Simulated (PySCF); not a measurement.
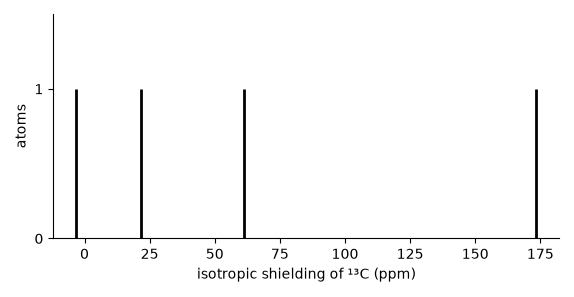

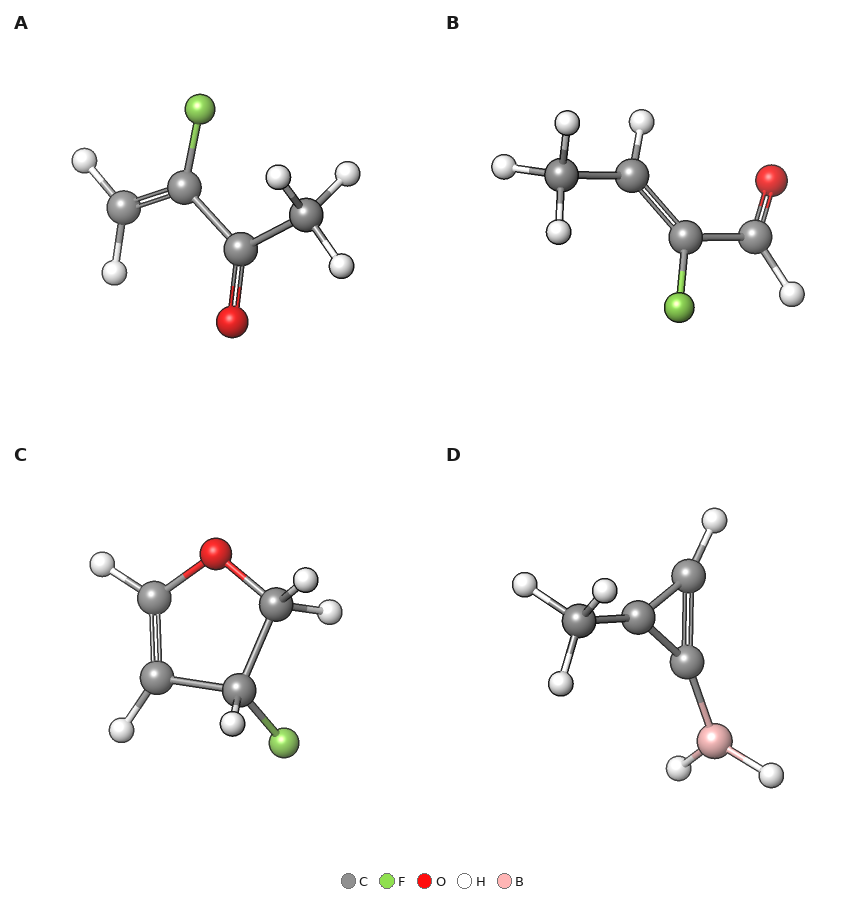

The sticks are computed shieldings of one of the molecules, for one fixed geometry (GFN2-xTB) with near-equal lines merged to their mean. Low shielding means a high chemical shift. Method: GIAO PBE0/pcSseg-1 NMR shielding, non-relativistic, gas phase (PySCF 2.14.0).

**Match the spectrum to a structure.**

B, `C/C=C(\F)C=O`. Its 4 C atoms give lines at −3.2, 21.6, 61.2, 173.5 ppm.

The geometry is semi-empirical. Around B such bond lengths and angles can be off by a tenth of an ångström or more and by several degrees, and values that hang on the shape move with them.

Time and hardware: 4 timed runs behind this (PBE0/pcSseg-1 NMR shielding; inputs of 11 atoms) took 7.4 to 12 s of wall time each, on one thread (processor not recorded).
